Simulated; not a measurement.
## Geometry relaxation, with input and output: CH$_{10}$F$_{2}$O$_{2}$Si$_{2}$ (part 5 of 5)

CH$_{10}$F$_{2}$O$_{2}$Si$_{2}$; RKS PBE0-D4/def2-TZVP. The geometry is a transition state displaced along its imaginary mode. The reaction was set up to form Si1–O7, H6–O9 and Si2–H8 and to break Si1–Si2, H6–O7 and H8–O9 (atoms counted from 1 in the order of the input); sticks are drawn by distance alone.

Geometry of the input (Å):
```
Si -0.4893  0.5703  0.1016
Si 1.5744  -0.4464  -1.2489
F  -1.9752  0.3067  -0.4342
F  -0.0386  1.6040  -1.1200
C  -0.3094  1.8033  1.4714
H  -0.8191  -2.0136  0.0194
O  -0.2909  -0.8253  1.0728
H  0.0889  -1.0560  -1.1004
O  -0.8826  -2.2908  -0.8621
H  2.2559  -1.7366  -1.0368
H  2.2341  0.5118  -0.2814
H  1.7788  0.0795  -2.6148
H  -0.8743  1.4864  2.3536
H  -0.6546  2.7886  1.1609
H  0.7406  1.8867  1.7678
H  -0.6321  -0.7286  1.9605
H  -1.7067  -1.9403  -1.2093
```

Trajectory as extended XYZ, continued
```
17
Properties=species:S:1:pos:R:3:forces:R:3 step=98 energy=-26476.47529
Si   -1.8246    0.8212    0.8866    0.0112   0.0122  -0.0212
Si    2.5794   -0.7718   -1.3377    0.0084   0.0018   0.0043
F    -2.9131    1.6488    1.6946    0.0005  -0.0029   0.0034
F    -2.4531    0.6091   -0.5594   -0.0091   0.0010   0.0020
C    -0.2212    1.6868    0.7797    0.0024  -0.0009   0.0006
H    -0.6544   -1.7085    0.1096    0.0167   0.0036  -0.0151
O    -1.6569   -0.6374    1.6003   -0.0140  -0.0221   0.0138
H     1.6446    0.1873   -1.9781    0.0019  -0.0004  -0.0003
O    -0.2480   -1.7229   -0.7651   -0.0271   0.0060   0.0100
H     2.4240   -2.1293   -1.9073   -0.0027  -0.0038  -0.0023
H     2.3801   -0.7792    0.1329   -0.0005   0.0005  -0.0011
H     3.9673   -0.3003   -1.6069    0.0004   0.0001  -0.0022
H     0.1700    1.8964    1.7768    0.0012   0.0029   0.0031
H    -0.3273    2.6299    0.2403   -0.0018   0.0021   0.0012
H     0.5001    1.0627    0.2481   -0.0074  -0.0050  -0.0039
H    -2.4125   -1.0174    2.0529    0.0042   0.0051  -0.0016
H    -0.9545   -1.4757   -1.3675    0.0155  -0.0002   0.0095
17
Properties=species:S:1:pos:R:3:forces:R:3 step=100 energy=-26476.47652
Si   -1.8532    0.8161    0.8963   -0.0184   0.0345  -0.0113
Si    2.6254   -0.7698   -1.3457    0.0072  -0.0001  -0.0060
F    -2.9090    1.6614    1.7308    0.0141  -0.0147  -0.0027
F    -2.5197    0.6228   -0.5357    0.0132  -0.0065   0.0162
C    -0.2370    1.6530    0.7589    0.0078  -0.0007  -0.0070
H    -0.6619   -1.6851    0.1234    0.0387  -0.0066  -0.0349
O    -1.7004   -0.6477    1.6041   -0.0154  -0.0106   0.0149
H     1.7034    0.2017   -1.9850   -0.0045   0.0063  -0.0016
O    -0.2380   -1.6546   -0.7433   -0.1125   0.0284  -0.0108
H     2.4359   -2.1265   -1.9076    0.0008  -0.0043   0.0017
H     2.4340   -0.7667    0.1257    0.0035  -0.0002   0.0008
H     4.0198   -0.3272   -1.6305   -0.0028  -0.0042   0.0046
H     0.1766    1.8586    1.7480   -0.0030  -0.0029  -0.0015
H    -0.3364    2.5967    0.2191   -0.0029   0.0016   0.0018
H     0.4616    1.0138    0.2148   -0.0091   0.0011   0.0019
H    -2.4512   -1.0070    2.0808    0.0070   0.0015  -0.0084
H    -0.9499   -1.4397   -1.3540    0.0763  -0.0228   0.0424
17
Properties=species:S:1:pos:R:3:forces:R:3 step=103 energy=-26476.47725
Si   -1.8730    0.8189    0.9105   -0.0039  -0.0106  -0.0029
Si    2.6566   -0.7829   -1.3516   -0.0042   0.0032   0.0000
F    -2.9148    1.6619    1.7638   -0.0008   0.0024  -0.0003
F    -2.5604    0.6275   -0.5114   -0.0004   0.0049   0.0020
C    -0.2580    1.6539    0.7499   -0.0028  -0.0023   0.0031
H    -0.6503   -1.6677    0.1201    0.0086  -0.0028   0.0009
O    -1.7130   -0.6476    1.6122    0.0117   0.0039  -0.0008
H     1.7531    0.2045   -1.9940    0.0018  -0.0008  -0.0002
O    -0.2296   -1.6104   -0.7457    0.0020  -0.0012   0.0234
H     2.4407   -2.1380   -1.9088    0.0010   0.0011   0.0020
H     2.4641   -0.7716    0.1197    0.0006  -0.0023  -0.0011
H     4.0596   -0.3695   -1.6356    0.0015  -0.0016   0.0001
H     0.1766    1.8453    1.7328    0.0009  -0.0005  -0.0034
H    -0.3664    2.6049    0.2247   -0.0005  -0.0008   0.0015
H     0.4251    1.0181    0.1830    0.0008   0.0021  -0.0016
H    -2.4615   -1.0130    2.0875   -0.0043   0.0008  -0.0002
H    -0.9487   -1.4347   -1.3570   -0.0120   0.0046  -0.0225
17
Properties=species:S:1:pos:R:3:forces:R:3 step=105 energy=-26476.47741
Si   -1.8816    0.8191    0.9185    0.0030  -0.0098   0.0046
Si    2.6701   -0.7911   -1.3479   -0.0002  -0.0045  -0.0033
F    -2.9132    1.6564    1.7896   -0.0039   0.0020  -0.0020
F    -2.5871    0.6329   -0.4951   -0.0021   0.0035   0.0016
C    -0.2708    1.6587    0.7404    0.0041  -0.0007  -0.0039
H    -0.6471   -1.6568    0.1141   -0.0200   0.0002   0.0151
O    -1.7090   -0.6498    1.6126    0.0017   0.0007   0.0005
H     1.7816    0.2066   -1.9954    0.0010  -0.0014   0.0039
O    -0.2279   -1.5908   -0.7511    0.0251   0.0026  -0.0220
H     2.4395   -2.1441   -1.9042   -0.0007  -0.0002  -0.0012
H     2.4726   -0.7783    0.1228   -0.0007   0.0032  -0.0009
H     4.0795   -0.3973   -1.6282   -0.0002   0.0020   0.0030
H     0.1816    1.8382    1.7176   -0.0018  -0.0021  -0.0054
H    -0.3905    2.6163    0.2298    0.0007  -0.0045   0.0026
H     0.4029    1.0313    0.1526   -0.0026   0.0060   0.0034
H    -2.4531   -1.0209    2.0905    0.0034   0.0039  -0.0034
H    -0.9475   -1.4307   -1.3664   -0.0069  -0.0011   0.0074
17
Properties=species:S:1:pos:R:3:forces:R:3 step=108 energy=-26476.47764
Si   -1.8852    0.8173    0.9301   -0.0098   0.0190  -0.0056
Si    2.6802   -0.8028   -1.3290    0.0027   0.0055  -0.0017
F    -2.8972    1.6422    1.8367    0.0146  -0.0131  -0.0103
F    -2.6302    0.6423   -0.4649    0.0095  -0.0046   0.0192
C    -0.2839    1.6669    0.7154    0.0116   0.0018  -0.0057
H    -0.6504   -1.6359    0.0935    0.0038   0.0004  -0.0162
O    -1.6864   -0.6563    1.6078   -0.0086   0.0016  -0.0033
H     1.8137    0.2092   -1.9838    0.0016  -0.0003  -0.0002
O    -0.2331   -1.5621   -0.7731   -0.0163  -0.0004  -0.0002
H     2.4417   -2.1496   -1.8970    0.0010  -0.0001   0.0009
H     2.4604   -0.7940    0.1384   -0.0012  -0.0023  -0.0002
H     4.0986   -0.4238   -1.5849   -0.0047  -0.0021   0.0018
H     0.2008    1.8274    1.6807   -0.0069  -0.0005  -0.0132
H    -0.4254    2.6351    0.2303    0.0029  -0.0106   0.0074
H     0.3730    1.0561    0.0916   -0.0158   0.0090   0.0122
H    -2.4181   -1.0349    2.0987    0.0033  -0.0008  -0.0001
H    -0.9585   -1.4375   -1.3903    0.0124  -0.0024   0.0152
17
Properties=species:S:1:pos:R:3:forces:R:3 step=111 energy=-26476.47785
Si   -1.8777    0.8157    0.9412   -0.0363   0.0096   0.0030
Si    2.6766   -0.8071   -1.3001    0.0031   0.0019   0.0140
F    -2.8683    1.6267    1.8843    0.0307  -0.0181  -0.0219
F    -2.6647    0.6443   -0.4315    0.0259  -0.0026   0.0311
C    -0.2889    1.6774    0.6831    0.0026  -0.0022   0.0031
H    -0.6545   -1.6310    0.0612    0.0107  -0.0013   0.0056
O    -1.6490   -0.6614    1.6030   -0.0125   0.0141  -0.0096
H     1.8368    0.2199   -1.9665    0.0023  -0.0031   0.0000
O    -0.2497   -1.5623   -0.8115   -0.0262   0.0051  -0.0060
H     2.4484   -2.1446   -1.8943    0.0018   0.0051   0.0001
H     2.4108   -0.8185    0.1602    0.0028  -0.0004  -0.0110
H     4.1048   -0.4327   -1.5049   -0.0096  -0.0037  -0.0009
H     0.2276    1.8268    1.6337   -0.0092  -0.0008  -0.0201
H    -0.4517    2.6514    0.2166    0.0038  -0.0121   0.0063
H     0.3488    1.0779    0.0293   -0.0119   0.0097   0.0119
H    -2.3642   -1.0474    2.1125    0.0082   0.0015  -0.0037
H    -0.9850   -1.4353   -1.4163    0.0139  -0.0026  -0.0019
17
Properties=species:S:1:pos:R:3:forces:R:3 step=113 energy=-26476.47797
Si   -1.8720    0.8125    0.9503   -0.0278  -0.0026  -0.0139
Si    2.6757   -0.8102   -1.2754    0.0071   0.0005   0.0054
F    -2.8443    1.6141    1.9202    0.0299  -0.0200  -0.0277
F    -2.6892    0.6411   -0.4049    0.0251   0.0048   0.0442
C    -0.2943    1.6836    0.6576    0.0033  -0.0039   0.0057
H    -0.6584   -1.6300    0.0347    0.0129   0.0107  -0.0167
O    -1.6197   -0.6663    1.6001   -0.0244   0.0080   0.0026
H     1.8574    0.2297   -1.9487    0.0041  -0.0049   0.0048
O    -0.2667   -1.5416   -0.8427   -0.0298  -0.0040   0.0020
H     2.4514   -2.1393   -1.8896   -0.0008   0.0034   0.0007
H     2.3796   -0.8374    0.1790    0.0026   0.0024  -0.0131
H     4.1108   -0.4448   -1.4471   -0.0126  -0.0024   0.0028
H     0.2458    1.8303    1.5954   -0.0111   0.0000  -0.0192
H    -0.4730    2.6590    0.2004    0.0020  -0.0066   0.0058
H     0.3292    1.0904   -0.0154   -0.0138   0.0080   0.0128
H    -2.3205   -1.0582    2.1252    0.0139   0.0081  -0.0065
H    -1.0119   -1.4331   -1.4390    0.0194  -0.0018   0.0102
17
Properties=species:S:1:pos:R:3:forces:R:3 step=116 energy=-26476.47830
Si   -1.8715    0.8080    0.9647   -0.0051   0.0045  -0.0052
Si    2.6827   -0.8237   -1.2518   -0.0007  -0.0002  -0.0020
F    -2.8187    1.5957    1.9686    0.0029  -0.0037  -0.0048
F    -2.7266    0.6389   -0.3658    0.0050   0.0005   0.0113
C    -0.3117    1.6949    0.6301   -0.0035  -0.0027  -0.0007
H    -0.6547   -1.6034    0.0026   -0.0089  -0.0039   0.0066
O    -1.5892   -0.6727    1.5963   -0.0077   0.0008   0.0014
H     1.8975    0.2382   -1.9298    0.0034  -0.0012   0.0023
O    -0.2769   -1.5173   -0.8804    0.0156   0.0019  -0.0044
H     2.4501   -2.1404   -1.8889    0.0008   0.0008   0.0010
H     2.3522   -0.8641    0.1942    0.0000   0.0003  -0.0016
H     4.1269   -0.4810   -1.3846   -0.0036   0.0002   0.0004
H     0.2548    1.8428    1.5513    0.0001   0.0010   0.0013
H    -0.5132    2.6705    0.1834    0.0001  -0.0003   0.0010
H     0.2964    1.1108   -0.0637    0.0011  -0.0003  -0.0008
H    -2.2687   -1.0721    2.1429    0.0085   0.0021  -0.0051
H    -1.0294   -1.4253   -1.4691   -0.0079   0.0001  -0.0007
17
Properties=species:S:1:pos:R:3:forces:R:3 step=118 energy=-26476.47836
Si   -1.8698    0.8061    0.9731    0.0124  -0.0015   0.0015
Si    2.6853   -0.8314   -1.2351    0.0011   0.0006   0.0007
F    -2.7997    1.5826    2.0014   -0.0014   0.0008   0.0004
F    -2.7514    0.6400   -0.3397   -0.0026  -0.0012  -0.0012
C    -0.3220    1.7036    0.6112   -0.0029  -0.0007   0.0002
H    -0.6570   -1.5957   -0.0184   -0.0039  -0.0001   0.0016
O    -1.5666   -0.6766    1.5905   -0.0032   0.0040  -0.0024
H     1.9221    0.2447   -1.9158    0.0033  -0.0032   0.0024
O    -0.2844   -1.5008   -0.9029    0.0052   0.0011  -0.0045
H     2.4502   -2.1400   -1.8879    0.0004   0.0020   0.0007
H     2.3307   -0.8819    0.2051    0.0011   0.0007  -0.0036
H     4.1350   -0.5025   -1.3411   -0.0061   0.0000   0.0003
H     0.2621    1.8510    1.5215   -0.0027   0.0000  -0.0032
H    -0.5386    2.6801    0.1731    0.0018  -0.0028   0.0027
H     0.2757    1.1264   -0.0975   -0.0023   0.0006   0.0025
H    -2.2307   -1.0816    2.1515    0.0017   0.0007  -0.0005
H    -1.0408   -1.4243   -1.4890   -0.0019  -0.0010   0.0024
17
Properties=species:S:1:pos:R:3:forces:R:3 step=121 energy=-26476.47838
Si   -1.8678    0.8055    0.9769    0.0004  -0.0010   0.0016
Si    2.6855   -0.8338   -1.2255    0.0000  -0.0004   0.0002
F    -2.7875    1.5770    2.0182    0.0009  -0.0003  -0.0008
F    -2.7643    0.6421   -0.3261    0.0009  -0.0007   0.0010
C    -0.3257    1.7066    0.6011   -0.0018  -0.0001   0.0003
H    -0.6586   -1.5904   -0.0298    0.0019  -0.0001  -0.0002
O    -1.5555   -0.6786    1.5864   -0.0012   0.0018  -0.0018
H     1.9324    0.2478   -1.9080   -0.0005   0.0006  -0.0004
O    -0.2895   -1.4918   -0.9155   -0.0044  -0.0001   0.0004
H     2.4517   -2.1385   -1.8863    0.0001  -0.0004  -0.0002
H     2.3181   -0.8894    0.2110   -0.0001   0.0001   0.0004
H     4.1368   -0.5091   -1.3172    0.0006   0.0002   0.0001
H     0.2671    1.8526    1.5059    0.0003  -0.0003   0.0001
H    -0.5482    2.6839    0.1682    0.0003   0.0000  -0.0002
H     0.2656    1.1320   -0.1149    0.0000   0.0000   0.0000
H    -2.2115   -1.0853    2.1556    0.0003   0.0007  -0.0001
H    -1.0487   -1.4307   -1.4999    0.0024   0.0001  -0.0004
```

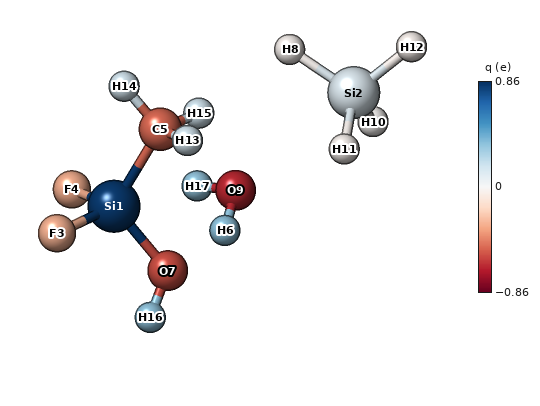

Mulliken charges, as the colour of each atom (ball-and-stick view, seen at a tilt; atoms are numbered from 1 in the order of the input; Mulliken charges depend strongly on the basis). By element: Si +0.11 to +0.82, F −0.30, C −0.49, H −0.04 to +0.34 and O −0.64 to −0.55 e.

Results in brief

```csv
quantity,value
outcome,converged
total energy,−26476.4784 eV
mean-field energy,−26476.1887 eV
dispersion energy,−0.2898 eV
SCF solution under orbital rotations,stable
largest force (length of the vector) at the end,0.004 eV/Å
dipole moment,1.94 D
wall time,6.3 min (CPU time 4.6 min)
peak memory,1 GiB
```

Hardware used: one NVIDIA H100 GPU, with 4 threads of AMD EPYC 7R13. The host and GPU were shared, and the program was a development build.
